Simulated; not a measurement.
# 2H-MoS₂ 6 layers, 2H (AA') from above and from the side

2H-MoS₂ 6 layers, 2H (AA'); a = 3.150 Å in the plane. This is the relaxed structure, by PBE with D3(BJ) dispersion.

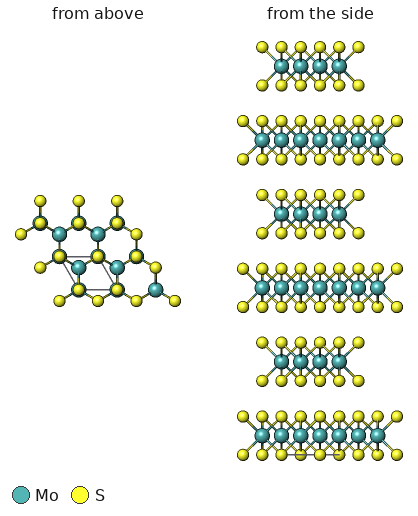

Six layers lie on one another. The gap between them, from the highest nuclei of one to the lowest of the next, measures 2.91 or 2.92 Å, and no bonds cross it. The closest atoms on its two sides are 3.44 Å apart. Each Mo has six S neighbours, 2.40 Å away, at the corners of a trigonal prism. Seen from above, the lower neighbours of Mo hide right under the upper ones, as in any trigonal prism that stands upright.

Cost of the run (cell relaxation, PBE-D3(BJ), MoS2, 18 atoms, k-mesh 12×12×1, cutoff 420 eV): 7.4 min of wall time on 4 threads of Arm Neoverse V1, shared host.
